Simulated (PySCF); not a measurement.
# H2O: NMR shifts at several levels of theory

Aim: compute the NMR shifts of H2O (`O`) at several levels, and see how far they spread and what each costs.

Programs: PySCF 2.14.0, with density-fitted response routines of our own. Each step states its level of theory. These are calculated values for one molecule in the gas phase, unless marked as measured. Atoms count from 0, in the outputs and in this text.

## (1) The molecule as given

3 atoms, charge 0, multiplicity 1; geometry from: GFN2-xTB.

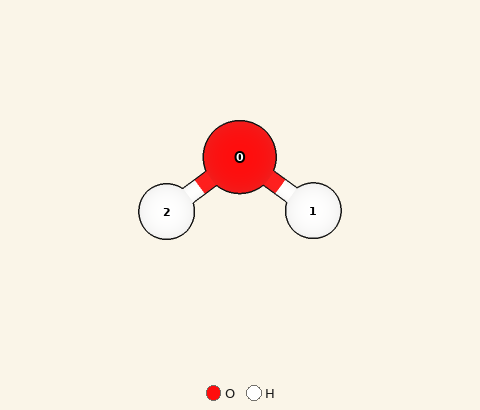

As it starts; oxygen red, hydrogen white, atoms numbered; sticks join atoms by distance.

## (2) Shielding tensors: X3LYP/pcJ-1

What the job is given:

```
{"job": {"kind": "nmr", "xc": "X3LYP", "basis": "pcJ-1", "pop": false}, "charge": 0, "multiplicity": 1}
O      0.004291     0.378521    -0.002555
H     -0.768585    -0.189524    -0.011120
H      0.775774    -0.191535     0.001121
```

Level: GIAO X3LYP/pcJ-1 NMR shielding, non-relativistic, gas phase.

Launch:

```bash
$ OMP_NUM_THREADS=1 python probes_run.py task.json out
```

One launch serves the whole session: the jobs run in the order shown.

Standard output:

```text
coarse grid: 2328 points
cycle   1  E = -76.2985113595  dE =  1.013e-02  |g| = 7.048e-01  |ddm| = 9.759e-01
cycle   2  E = -76.2177832159  dE =  8.073e-02  |g| = 9.950e-01  |ddm| = 7.919e-01
cycle   3  E = -76.3830354219  dE = -1.653e-01  |g| = 2.574e-02  |ddm| = 4.756e-01
cycle   4  E = -76.3831375885  dE = -1.022e-04  |g| = 4.270e-03  |ddm| = 1.175e-02
cycle   5  E = -76.3831399327  dE = -2.344e-06  |g| = 3.721e-04  |ddm| = 1.633e-03
final grid: 21952 points
cycle   6  E = -76.3982942963  dE = -4.182e-05  |g| = 1.591e-03  |ddm| = 4.639e-03
cycle   7  E = -76.3982942298  dE =  6.644e-08  |g| = 1.352e-03  |ddm| = 1.074e-03
cycle   8  E = -76.3982944858  dE = -2.560e-07  |g| = 4.836e-04  |ddm| = 7.819e-04
cycle   9  E = -76.3982945203  dE = -3.453e-08  |g| = 6.023e-06  |ddm| = 2.018e-04
cycle  10  E = -76.3982945203  dE = -7.731e-12  |g| = 1.110e-06  |ddm| = 4.726e-06
converged SCF energy = -76.3982945203

GIAO shielding tensors (ppm)
atom      isotropic    diamagn.    paramagn.     s11        s22        s33       span
  0 O      338.637     387.802     -49.165    315.990    343.799    356.122     40.132
  1 H       31.041      30.137       0.904     23.784     25.200     44.138     20.353
  2 H       31.040      30.133       0.906     23.784     25.200     44.135     20.352
```

Run time: 0.4 s. Hardware: 1 thread, shared host.

The references, computed at this level on geometries of the same kind, shield at (ppm): ¹H TMS 31.94, ¹⁷O H2O 338.6. Their shielding less the atom's gives the shift. The references are single molecules in the gas phase, so shifts against H2O, NH3, PH3, H3PO4 or CFCl3 are not on the usual liquid scales and can be off by tens of ppm. This molecule is itself the reference for ¹⁷O, where its shift is zero by definition. Atoms listed in one row are averaged.

| atoms | environment | σ (ppm) | δ (ppm) |
| --- | --- | --- | --- |
| H1, H2 | hydrogen on an oxygen | 31.04 | 0.90 |
| O0 | oxygen bonded to 2 H | 338.6 | 0.0 |

## (3) Shielding tensors: PW91/pcJ-1

What the job is given:

```
{"job": {"kind": "nmr", "xc": "PW91", "basis": "pcJ-1", "pop": false}, "charge": 0, "multiplicity": 1}
O      0.004291     0.378521    -0.002555
H     -0.768585    -0.189524    -0.011120
H      0.775774    -0.191535     0.001121
```

Level: GIAO PW91/pcJ-1 NMR shielding, non-relativistic, gas phase.

Standard output:

```text
coarse grid: 2328 points
cycle   1  E = -76.2711246744  dE =  6.328e-02  |g| = 7.996e-01  |ddm| = 9.871e-01
cycle   2  E = -76.0390222445  dE =  2.321e-01  |g| = 1.384e+00  |ddm| = 1.082e+00
cycle   3  E = -76.3794945628  dE = -3.405e-01  |g| = 3.852e-02  |ddm| = 7.486e-01
cycle   4  E = -76.3797795874  dE = -2.850e-04  |g| = 7.765e-03  |ddm| = 2.484e-02
cycle   5  E = -76.3797878621  dE = -8.275e-06  |g| = 1.078e-03  |ddm| = 3.384e-03
final grid: 21952 points
cycle   6  E = -76.3993464879  dE = -7.270e-05  |g| = 4.617e-03  |ddm| = 9.402e-03
cycle   7  E = -76.3993436167  dE =  2.871e-06  |g| = 5.638e-03  |ddm| = 4.056e-03
cycle   8  E = -76.3993481650  dE = -4.548e-06  |g| = 1.268e-03  |ddm| = 2.990e-03
cycle   9  E = -76.3993484368  dE = -2.718e-07  |g| = 2.216e-05  |ddm| = 5.954e-04
cycle  10  E = -76.3993484369  dE = -9.852e-11  |g| = 1.627e-06  |ddm| = 1.509e-05
converged SCF energy = -76.3993484369

GIAO shielding tensors (ppm)
atom      isotropic    diamagn.    paramagn.     s11        s22        s33       span
  0 O      338.324     387.556     -49.232    314.739    345.623    354.609     39.870
  1 H       31.255      30.254       1.001     24.078     25.556     44.131     20.054
  2 H       31.254      30.251       1.003     24.077     25.556     44.129     20.052
```

Wall time 0.4 s (1 thread, shared host).

In short: δ O0 0.0, H1 0.52 ppm (means over like atoms).

## (4) NMR shieldings: HF/3-21G

What the job is given:

```
{"job": {"kind": "nmr", "xc": "HF", "basis": "3-21G", "pop": false}, "charge": 0, "multiplicity": 1}
O      0.004291     0.378521    -0.002555
H     -0.768585    -0.189524    -0.011120
H      0.775774    -0.191535     0.001121
```

With the program's defaults for keys left out, this is: GIAO HF/3-21G NMR shielding, non-relativistic, gas phase.

Standard output:

```text
final grid: 21952 points
cycle   1  E = -75.5485865182  dE = -1.621e-01  |g| = 4.331e-01  |ddm| = 1.176e+00
cycle   2  E = -75.5792987472  dE = -3.071e-02  |g| = 2.082e-01  |ddm| = 3.508e-01
cycle   3  E = -75.5855110939  dE = -6.212e-03  |g| = 2.076e-02  |ddm| = 1.036e-01
cycle   4  E = -75.5856713745  dE = -1.603e-04  |g| = 3.798e-03  |ddm| = 2.114e-02
cycle   5  E = -75.5856762948  dE = -4.920e-06  |g| = 3.684e-04  |ddm| = 4.145e-03
cycle   6  E = -75.5856763593  dE = -6.450e-08  |g| = 5.518e-05  |ddm| = 5.543e-04
cycle   7  E = -75.5856763617  dE = -2.367e-09  |g| = 1.348e-05  |ddm| = 1.348e-04
cycle   8  E = -75.5856763618  dE = -1.330e-10  |g| = 7.962e-07  |ddm| = 3.809e-05
converged SCF energy = -75.5856763618

GIAO shielding tensors (ppm)
atom      isotropic    diamagn.    paramagn.     s11        s22        s33       span
  0 O      340.746     387.151     -46.405    322.968    339.611    359.660     36.692
  1 H       32.726      30.073       2.653     26.043     27.438     44.696     18.652
  2 H       32.724      30.070       2.654     26.042     27.437     44.694     18.651
```

Wall time 0.1 s (1 thread, shared host).

In short: δ O0 0.0, H1 1.16 ppm (means over like atoms).

## (5) Nuclear shieldings: LDA/3-21G

What the job is given:

```
{"job": {"kind": "nmr", "xc": "LDA", "basis": "3-21G", "pop": false}, "charge": 0, "multiplicity": 1}
O      0.004291     0.378521    -0.002555
H     -0.768585    -0.189524    -0.011120
H      0.775774    -0.191535     0.001121
```

Method: GIAO LDA/3-21G NMR shielding, non-relativistic, gas phase.

Standard output:

```text
coarse grid: 2328 points
cycle   1  E = -75.2899424665  dE =  5.173e-02  |g| = 7.568e-01  |ddm| = 1.217e+00
cycle   2  E = -75.1493176480  dE =  1.406e-01  |g| = 1.149e+00  |ddm| = 1.351e+00
cycle   3  E = -75.3879693134  dE = -2.387e-01  |g| = 2.780e-02  |ddm| = 9.314e-01
cycle   4  E = -75.3881558098  dE = -1.865e-04  |g| = 3.864e-03  |ddm| = 3.639e-02
cycle   5  E = -75.3881586114  dE = -2.802e-06  |g| = 1.943e-04  |ddm| = 2.674e-03
final grid: 21952 points
cycle   6  E = -75.4078021709  dE = -2.803e-06  |g| = 6.793e-03  |ddm| = 7.332e-03
cycle   7  E = -75.4077910040  dE =  1.117e-05  |g| = 1.080e-02  |ddm| = 1.090e-02
cycle   8  E = -75.4078099866  dE = -1.898e-05  |g| = 1.056e-04  |ddm| = 6.462e-03
cycle   9  E = -75.4078099893  dE = -2.722e-09  |g| = 4.760e-06  |ddm| = 1.126e-04
cycle  10  E = -75.4078099893  dE = -5.230e-12  |g| = 1.222e-07  |ddm| = 4.722e-06
converged SCF energy = -75.4078099893

GIAO shielding tensors (ppm)
atom      isotropic    diamagn.    paramagn.     s11        s22        s33       span
  0 O      335.248     384.405     -49.156    318.991    339.294    347.460     28.469
  1 H       32.739      29.927       2.812     26.242     27.983     43.992     17.750
  2 H       32.738      29.925       2.813     26.242     27.983     43.990     17.749
```

Wall time 0.1 s (1 thread, shared host).

In short: δ O0 0.0, H1 -0.02 ppm (means over like atoms).

## (6) Nuclear shieldings: PBE/3-21G

What the job is given:

```
{"job": {"kind": "nmr", "xc": "PBE", "basis": "3-21G", "pop": false}, "charge": 0, "multiplicity": 1}
O      0.004291     0.378521    -0.002555
H     -0.768585    -0.189524    -0.011120
H      0.775774    -0.191535     0.001121
```

Method: GIAO PBE/3-21G NMR shielding, non-relativistic, gas phase.

Standard output:

```text
coarse grid: 2328 points
cycle   1  E = -75.7760825727  dE =  4.649e-02  |g| = 7.311e-01  |ddm| = 1.224e+00
cycle   2  E = -75.6480243638  dE =  1.281e-01  |g| = 1.096e+00  |ddm| = 1.333e+00
cycle   3  E = -75.8687352929  dE = -2.207e-01  |g| = 2.798e-02  |ddm| = 9.180e-01
cycle   4  E = -75.8689207233  dE = -1.854e-04  |g| = 3.804e-03  |ddm| = 3.525e-02
cycle   5  E = -75.8689235675  dE = -2.844e-06  |g| = 1.864e-04  |ddm| = 2.923e-03
final grid: 21952 points
cycle   6  E = -75.8828766478  dE = -1.113e-05  |g| = 1.607e-03  |ddm| = 6.545e-03
cycle   7  E = -75.8828761490  dE =  4.988e-07  |g| = 2.533e-03  |ddm| = 3.178e-03
cycle   8  E = -75.8828772559  dE = -1.107e-06  |g| = 8.642e-05  |ddm| = 1.598e-03
cycle   9  E = -75.8828772584  dE = -2.489e-09  |g| = 4.750e-06  |ddm| = 1.267e-04
cycle  10  E = -75.8828772584  dE = -5.500e-12  |g| = 8.561e-08  |ddm| = 5.257e-06
converged SCF energy = -75.8828772584

GIAO shielding tensors (ppm)
atom      isotropic    diamagn.    paramagn.     s11        s22        s33       span
  0 O      326.182     384.228     -58.046    309.054    330.441    339.051     29.997
  1 H       33.239      30.269       2.970     26.864     28.845     44.007     17.143
  2 H       33.238      30.267       2.971     26.863     28.845     44.006     17.143
```

It took 0.1 s on 1 thread, shared host.

This run: δ O0 0.0, H1 -0.10 ppm (means over like atoms).

## (7) Nuclear shieldings: BLYP/3-21G

What the job is given:

```
{"job": {"kind": "nmr", "xc": "BLYP", "basis": "3-21G", "pop": false}, "charge": 0, "multiplicity": 1}
O      0.004291     0.378521    -0.002555
H     -0.768585    -0.189524    -0.011120
H      0.775774    -0.191535     0.001121
```

With the program's defaults for keys left out, this is: GIAO BLYP/3-21G NMR shielding, non-relativistic, gas phase.

Standard output:

```text
coarse grid: 2328 points
cycle   1  E = -75.8271216151  dE =  6.115e-02  |g| = 7.770e-01  |ddm| = 1.228e+00
cycle   2  E = -75.6623014815  dE =  1.648e-01  |g| = 1.200e+00  |ddm| = 1.501e+00
cycle   3  E = -75.9309318217  dE = -2.686e-01  |g| = 3.390e-02  |ddm| = 1.074e+00
cycle   4  E = -75.9311994099  dE = -2.676e-04  |g| = 4.420e-03  |ddm| = 4.271e-02
cycle   5  E = -75.9312035750  dE = -4.165e-06  |g| = 1.136e-04  |ddm| = 4.082e-03
final grid: 21952 points
cycle   6  E = -75.9470791886  dE = -7.331e-06  |g| = 4.807e-03  |ddm| = 7.853e-03
cycle   7  E = -75.9470731319  dE =  6.057e-06  |g| = 7.836e-03  |ddm| = 8.464e-03
cycle   8  E = -75.9470833559  dE = -1.022e-05  |g| = 1.391e-04  |ddm| = 4.900e-03
cycle   9  E = -75.9470833606  dE = -4.739e-09  |g| = 5.532e-06  |ddm| = 1.554e-04
cycle  10  E = -75.9470833606  dE = -7.319e-12  |g| = 9.747e-08  |ddm| = 6.087e-06
converged SCF energy = -75.9470833606

GIAO shielding tensors (ppm)
atom      isotropic    diamagn.    paramagn.     s11        s22        s33       span
  0 O      321.896     383.713     -61.817    305.665    326.135    333.889     28.225
  1 H       33.384      30.354       3.030     27.085     29.238     43.830     16.745
  2 H       33.383      30.353       3.030     27.084     29.238     43.828     16.744
```

Run time: 0.1 s. Hardware: 1 thread, shared host.

This run: δ O0 0.0, H1 -0.11 ppm (means over like atoms).

[end of part 1 of 2]
